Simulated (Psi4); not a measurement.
# BH2Cl (SMILES [H]B([H])Cl) at 3 levels

Aim: a comparison of 3 runs (BP86/def2-TZVP, MP2/pcseg-2, CCD/6-311G(2df,2pd)) of BH2Cl. 

Program for the calculation: Psi4 1.11.

## Step 1: Starting point

BH2Cl has 4 atoms, charge 0, and is taken as a singlet. SMILES: `[H]B([H])Cl`. The coordinates come from a GFN2-xTB relaxation.

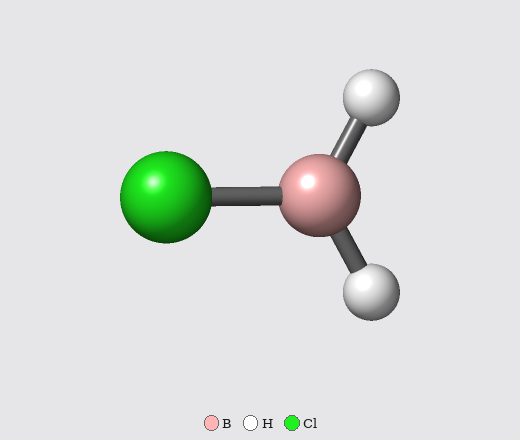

Viewed from a chosen angle; boron pink, hydrogen white, chlorine green.

## Step 2: The energy at BP86/def2-TZVP (run 1)

Input file job.json:

```json
{
  "schema_name": "qcschema_input",
  "schema_version": 1,
  "molecule": {
    "schema_name": "qcschema_molecule",
    "schema_version": 2,
    "symbols": ["B", "H", "H", "Cl"],
    "geometry": [0.13097692, 0.21622246, -0.00077479, 2.34343047, 0.13364143, 0.02936634, -0.96778544, 2.13839519, -0.03581031, -1.50664084, -2.48827798, 0.00723765],
    "molecular_charge": 0,
    "molecular_multiplicity": 1,
    "fix_symmetry": "c1",
    "fix_com": true,
    "fix_orientation": true
  },
  "driver": "energy",
  "model": {
    "method": "bp86",
    "basis": "def2-TZVP"
  },
  "keywords": {
    "reference": "rks",
    "puream": true,
    "e_convergence": 1e-09,
    "d_convergence": 1e-08,
    "scf_type": "pk",
    "dft_radial_points": 99,
    "dft_spherical_points": 590,
    "scf_properties": ["MULLIKEN_CHARGES", "MAYER_INDICES", "DIPOLE"]
  }
}
```

Run with:

```bash
$ psi4 --qcschema job.json -n 1 --memory 1600MB
```

stdout:

```text
[...]
  Running in c1 symmetry.
[...]
  Nuclear repulsion =   38.958045599719050
[...]
  Multiplicity = 1
[...]
  Nalpha       = 12
  Nbeta        = 12
[...]
    Number of basis functions: 80
[...]
   @RKS iter   1:  -486.14205127995632   -1.02954e-01   7.00377e-03 DIIS/ADIIS
[...]
   @RKS iter  10:  -486.32370970598942   -1.70530e-12   1.79636e-09 DIIS
[...]
    Orbital Energies [Eh]
    ---------------------
    Doubly Occupied:
       1A   -100.732339     2A     -9.200114     3A     -7.018892
       4A     -7.016582     5A     -7.012185     6A     -6.559859
       7A     -0.792864     8A     -0.476550     9A     -0.371185
      10A     -0.368096    11A     -0.336736    12A     -0.267801
[...]
  @RKS Final Energy:  -486.32370970598942
   => Energetics <=
    Nuclear Repulsion Energy =             38.9580455997190498
    One-Electron Energy =                -746.7264452185773962
    Two-Electron Energy =                 254.5613558797228393
    DFT Exchange-Correlation Energy =     -33.1166659668539438
    Empirical Dispersion Energy =           0.0000000000000000
    VV10 Nonlocal Energy =                  0.0000000000000000
    Total Energy =                       -486.3237097059894154
[...]
 Multipole Moments:
 ------------------------------------------------------------------------------------
     Multipole            Electronic (a.u.)      Nuclear  (a.u.)        Total (a.u.)
 ------------------------------------------------------------------------------------
 L = 1.  Multiply by 2.5417464519 to convert [e a0] to [Debye]
 Dipole X            :         23.6152657          -23.5823646            0.0329010
 Dipole Y            :         39.0018471          -38.9475767            0.0542704
 Dipole Z            :         -0.1129402            0.1127221           -0.0002181
 Magnitude           :                                                    0.0634649
[...]
  Mulliken Charges: (a.u.)
   Center  Symbol    Alpha    Beta     Spin     Total
       1     B     2.47951  2.47951  0.00000  0.04098
       2     H     0.49588  0.49588  0.00000  0.00824
       3     H     0.49589  0.49589  0.00000  0.00822
       4    CL     8.52872  8.52872  0.00000 -0.05744
   Total alpha = 12.00000, Total beta = 12.00000, Total charge =  0.00000
  Mayer Bond Indices:
[...]
```

The result, in JSON:

```text
{
 "driver": "energy",
 "model": {
  "method": "bp86",
  "basis": "def2-TZVP"
 },
 "success": true,
 "return_result": -486.3237097059894,
 "properties": {
  "calcinfo_nbasis": 80,
  "calcinfo_nmo": 80,
  "calcinfo_nalpha": 12,
  "calcinfo_nbeta": 12,
  "calcinfo_natom": 4,
  "nuclear_repulsion_energy": 38.95804559971905,
  "return_energy": -486.3237097059894,
  "scf_one_electron_energy": -746.7264452185774,
  "scf_two_electron_energy": 254.56135587972284,
  "scf_xc_energy": -33.116665966853944,
  "scf_dipole_moment": [0.032901007555953043, 0.05427035920555312, -0.00021808980261046884],
  "scf_total_energy": -486.3237097059894,
  "scf_iterations": 10
 }
}
```

It took 9 s on 1 thread of Intel Xeon Platinum 8488C (Sapphire Rapids), shared host; peak memory 0.77 GiB.

## Step 3: The energy at MP2/pcseg-2 (run 2)

Input file run.py:

```python
import psi4

psi4.set_memory('1600 MB')
psi4.set_num_threads(1)
psi4.core.set_output_file('run.log', False)

molecule = psi4.geometry("""
0 1
B      0.069310     0.114420    -0.000410
H      1.240090     0.070720     0.015540
H     -0.512130     1.131590    -0.018950
Cl    -0.797280    -1.316740     0.003830
symmetry c1
no_reorient
no_com
""")

options = {'basis': 'pcseg-2', 'puream': True, 'e_convergence': 1e-09, 'd_convergence': 1e-08, 'scf_type': 'pk', 'num_frozen_docc': 6, 'mp2_type': 'conv'}
psi4.set_options(options)

energy_value = psi4.energy('mp2', molecule=molecule)
print(f'total energy {energy_value:.8f} hartree = {energy_value * 27.211386:.5f} eV')
```

Run with:

```bash
$ python run.py
```

run.log:

```text
[...]
  Running in c1 symmetry.
[...]
  Nuclear repulsion =   38.958045577157087
[...]
  Multiplicity = 1
[...]
  Nalpha       = 12
  Nbeta        = 12
[...]
    Number of basis functions: 92
[...]
   @RHF iter   1:  -485.37284159337435   -4.60222e-01   1.49339e-03 ADIIS/DIIS
[...]
   @RHF iter  10:  -485.38709052473348   -1.52340e-11   5.31527e-09 DIIS
[...]
    Orbital Energies [Eh]
    ---------------------
    Doubly Occupied:
       1A   -104.793229     2A    -10.559020     3A     -8.027488
       4A     -8.026449     5A     -8.025938     6A     -7.647369
       7A     -1.132922     8A     -0.709900     9A     -0.573053
      10A     -0.552850    11A     -0.497125    12A     -0.437137
[...]
  @RHF Final Energy:  -485.38709052473348
   => Energetics <=
    Nuclear Repulsion Energy =             38.9580455771570868
    One-Electron Energy =                -746.7253118613006109
    Two-Electron Energy =                 222.3801757594100650
    Total Energy =                       -485.3870905247334235
[...]
 Multipole Moments:
 ------------------------------------------------------------------------------------
     Multipole            Electronic (a.u.)      Nuclear  (a.u.)        Total (a.u.)
 ------------------------------------------------------------------------------------
 L = 1.  Multiply by 2.5417464519 to convert [e a0] to [Debye]
 Dipole X            :         23.7206068          -23.5823648            0.1382420
 Dipole Y            :         39.1758038          -38.9475767            0.2282271
 Dipole Z            :         -0.1134774            0.1127222           -0.0007553
 Magnitude           :                                                    0.2668314
[...]
	SCS-MP2 Total Energy (a.u.)        :  -485.67400796944492
	SOS-MP2 Total Energy (a.u.)        :  -485.65340505935012
	SCSN-MP2 Total Energy (a.u.)       :  -485.49587389003375
[...]
	SOS-PI-MP2 Total Energy (a.u.)     :  -485.69779081511956
[...]
	MP2 Total Energy (a.u.)            :  -485.67082803386495
[...]
```

Standard output:

```text
total energy -485.67082803 hartree = -13215.77637 eV
```

Run time: 8.1 s. Hardware: 1 thread of Intel Xeon Platinum 8488C (Sapphire Rapids), shared host; peak memory 0.48 GiB.

## Step 4: The energy at CCD/6-311G(2df,2pd) (density fitting, density fitting for correlation) (run 3)

Input file bclh2.xyz:

```xyz
4
BClH2
B      0.069310     0.114420    -0.000410
H      1.240090     0.070720     0.015540
H     -0.512130     1.131590    -0.018950
Cl    -0.797280    -1.316740     0.003830
```

Input file run.py:

```python
import psi4

psi4.set_memory('1600 MB')
psi4.set_num_threads(1)
psi4.set_output_file('psi4.out', False)

with open('bclh2.xyz') as f:
    atoms = ''.join(f.readlines()[2:])
mol = psi4.geometry('0 1\n' + atoms + '')

psi4.set_options({
    'basis': '6-311G(2df,2pd)',
    'reference': 'rhf',
    'freeze_core': 'true',
    'cc_type': 'df',
    'scf_type': 'df',
    'df_basis_mp2': 'cc-pvdz-ri',
})

energy_value, wavefunction = psi4.energy('ccd', return_wfn=True)
print(f'ccd energy: {energy_value:.10f} Eh')
```

Run with:

```bash
$ python run.py
```

psi4.out:

```text
[...]
  Running in c1 symmetry.
[...]
  Nuclear repulsion =   38.958045577157094
[...]
  Multiplicity = 1
[...]
  Nalpha       = 12
  Nbeta        = 12
[...]
    Number of basis functions: 96
[...]
   @DF-RHF iter   1:  -485.37286688058362   -4.26526e-01   1.36438e-03 DIIS/ADIIS
[...]
   @DF-RHF iter  10:  -485.38523635550706   -1.83604e-11   5.30695e-09 DIIS
[...]
    Orbital Energies [Eh]
    ---------------------
    Doubly Occupied:
       1A   -104.842450     2A    -10.571998     3A     -8.039443
       4A     -8.038302     5A     -8.037714     6A     -7.651552
       7A     -1.135012     8A     -0.711096     9A     -0.573988
      10A     -0.553997    11A     -0.498359    12A     -0.438353
[...]
  @DF-RHF Final Energy:  -485.38523635550706
   => Energetics <=
    Nuclear Repulsion Energy =             38.9580455771570939
    One-Electron Energy =                -746.5020359221352919
    Two-Electron Energy =                 222.1587539894711085
    Total Energy =                       -485.3852363555070610
[...]
 Multipole Moments:
 ------------------------------------------------------------------------------------
     Multipole            Electronic (a.u.)      Nuclear  (a.u.)        Total (a.u.)
 ------------------------------------------------------------------------------------
 L = 1.  Multiply by 2.5417464519 to convert [e a0] to [Debye]
 Dipole X            :         -1.2077665            1.3494151            0.1416485
 Dipole Y            :         -1.9948538            2.2287107            0.2338569
 Dipole Z            :          0.0055640           -0.0063272           -0.0007632
 Magnitude           :                                                    0.2734117
[...]
	DF-MP2 Total Energy (a.u.)         :  -485.67060228504897
[...]
```

Standard output:

```text
ccd energy: -485.6991673352 Eh
```

Run time: 7.8 s. Hardware: 1 thread of Intel Xeon Platinum 8488C (Sapphire Rapids), shared host; peak memory 0.32 GiB.

## Step 5: The series

| run | level | frozen core orbitals | mp2 type | integrals | energy (Eh) | HOMO energy (eV) | LUMO energy (eV) | HOMO–LUMO gap (eV) | wall time |
| --- | --- | --- | --- | --- | --- | --- | --- | --- | --- |
| 1 | BP86/def2-TZVP | 0 | – | pk | -486.323710 | -7.29 | -2.74 | 4.55 | 9 s |
| 2 | MP2/pcseg-2 | 6 | conv | pk | -485.670828 | -11.90 | 1.73 | 13.63 | 8.1 s |
| 3 | CCD/6-311G(2df,2pd) (density fitting, density fitting for correlation) | 6 | – | df | -485.699167 | -11.93 | 2.11 | 14.04 | 7.8 s |

## Step 6: Results

| quantity | value |
| --- | --- |
| run 3: total energy | -485.69917 Eh |
| run 3: HOMO energy (Hartree–Fock orbitals) | -11.93 eV |
| run 3: LUMO energy (Hartree–Fock orbitals) | 2.11 eV |
| run 3: HOMO–LUMO gap (Hartree–Fock orbitals) | 14.04 eV |
| run 3: correlation energy (6 core orbitals frozen) | -313.9 mEh |

All runs together took 25 s, the longest 9 s.
